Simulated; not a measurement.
```sh
dft run in.yaml --threads 2 --pin off --events-out ev --progress --plain --max-ram 4352MiB
```

```yaml
crystal:
  periodic: [false, false, false]
  atoms:
    - {symbol: Si, position_ang: [1.065434, -1.909605, 1.240933]}
    - {symbol: C, position_ang: [0.244349, -0.531976, 0.286010]}
    - {symbol: C, position_ang: [-0.217419, 0.718235, -0.269810]}
    - {symbol: O, position_ang: [-0.128838, -1.693782, -0.078679]}
    - {symbol: H, position_ang: [-0.949163, 0.585160, -1.066823]}
    - {symbol: H, position_ang: [-0.620880, 1.326705, 0.550840]}
    - {symbol: H, position_ang: [0.659931, 1.280276, -0.617500]}
basis:
  gaussian: {orbitals: def2-TZVPP}
total_charge: 1
correlation: {method: ccsd_t}
```

Describe the molecule in this file.

The species is C₂H₃OSi⁺. This geometry has Cs symmetry. Coordination, clear cases only: 1 C T-shaped; 1 C tetrahedral.

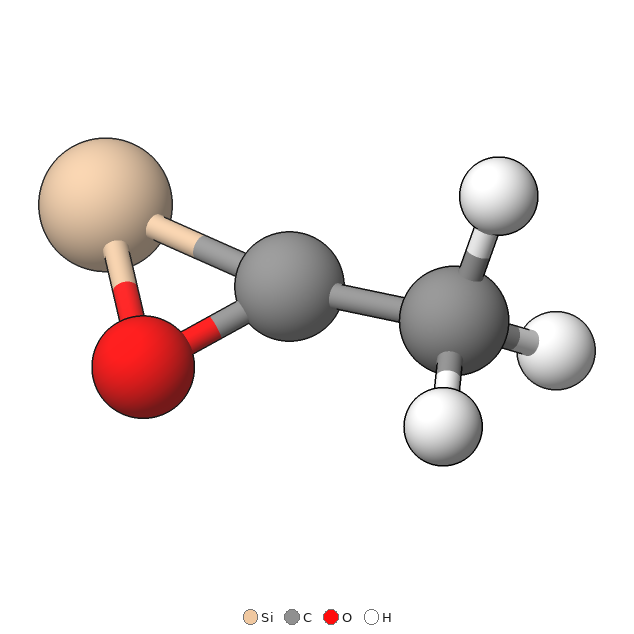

Cost: the CCSD(T)/def2-TZVPP run behind this (7 atoms in its input) took 38 s of wall time on 2 threads of Arm Neoverse V1. The host was shared with other jobs. The program was a development build.
